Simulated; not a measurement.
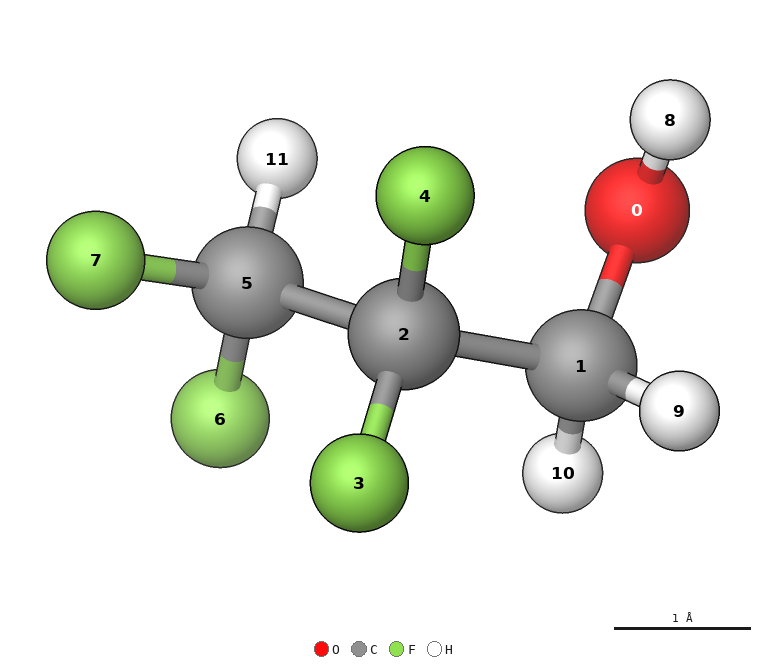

The structure as it stands in the input. Atoms are numbered from 0, in the order of the input.

Input:

```yaml
crystal:
  periodic: [false, false, false]
  atoms:
    - {symbol: O, position_ang: [0.219775, 1.743393, -0.682621]}
    - {symbol: C, position_ang: [0.950085, 0.567733, -0.464877]}
    - {symbol: C, position_ang: [0.229889, -0.361342, 0.491361]}
    - {symbol: F, position_ang: [0.993913, -1.447053, 0.725651]}
    - {symbol: F, position_ang: [0.046895, 0.281305, 1.678675]}
    - {symbol: C, position_ang: [-1.151019, -0.804376, 0.004653]}
    - {symbol: F, position_ang: [-1.007236, -1.468263, -1.162841]}
    - {symbol: F, position_ang: [-1.703845, -1.639126, 0.902309]}
    - {symbol: H, position_ang: [0.219151, 2.256348, 0.130705]}
    - {symbol: H, position_ang: [1.947371, 0.752838, -0.047815]}
    - {symbol: H, position_ang: [1.064209, 0.064335, -1.425403]}
    - {symbol: H, position_ang: [-1.809189, 0.054207, -0.149808]}
basis:
  gaussian: {orbitals: "6-31G*"}
hamiltonian: {xc: {name: BLYP}}
md: {timestep: 1 fs, n_steps: 50, ensemble: nve, temperature: 500, initial_velocities: maxwell_boltzmann, seed: 191}
```

It was started with:

```sh
dft run in.yaml --threads 2 --pin off --events-out ev --progress --plain --max-ram 22528MiB --backend cpu
```

Result (its end):

```
mean field -16086.56547085 eV, -591.1703771880 hartree, gradient 1.2e-5 eV, S^2 0.000000; 1 other end points of the search recorded, 0 dependent functions left out
the calculation of the forces begins
reference -16086.56568829 eV, -591.1703851789 hartree; 33, 33 occupied and 95, 95 virtual orbitals, 1316 factors
md step    50: t =    50.00 fs  T =   304.1 K  F+E_penalty+E_count = -16086.56547085 eV  E_kin = 0.393091 eV  conserved = -16086.17237943 eV  (51 SCF iters)
Total energy: -16086.56568829 eV, -591.1703851789 hartree
Atom 0 at     0.076146     1.839294    -0.689634 Å, force     0.249060    -0.806351     1.032123 eV/Å
Atom 1 at     0.947024     0.650691    -0.412450 Å, force    -0.282856     1.034736    -0.643194 eV/Å
Atom 2 at     0.291631    -0.397942     0.456749 Å, force    -0.974505     0.268345     1.607127 eV/Å
Atom 3 at     1.066975    -1.539735     0.632236 Å, force    -0.254253     0.686676    -0.410184 eV/Å
Atom 4 at     0.132956     0.175479     1.734099 Å, force    -0.036706    -0.052009    -0.033821 eV/Å
Atom 5 at    -1.134969    -0.767714    -0.039407 Å, force     0.162419     0.353948    -0.850660 eV/Å
Atom 6 at    -0.882871    -1.657508    -1.072982 Å, force    -0.370249     0.155628    -0.489401 eV/Å
Atom 7 at    -1.888868    -1.405990     0.873743 Å, force    -0.208174    -0.449335     0.942678 eV/Å
Atom 8 at    -0.217072     2.244871     0.183908 Å, force     0.544773    -0.582351    -0.638666 eV/Å
Atom 9 at     1.893600     0.984480     0.106622 Å, force    -0.381955    -0.464657    -0.842715 eV/Å
Atom 10 at     1.007227     0.168557    -1.416466 Å, force     0.816671     0.505090     0.371084 eV/Å
Atom 11 at    -1.728839     0.132571    -0.381562 Å, force     0.735774    -0.649720    -0.044371 eV/Å
Dipole moment:     0.069041     0.353991     0.021053 e Å
```

The calculation finished and met its thresholds.

Cost: the run behind this (12 atoms in its input) took 1.9 min on 2 threads of AMD EPYC 7R13. The host was shared, and the program was a development build.
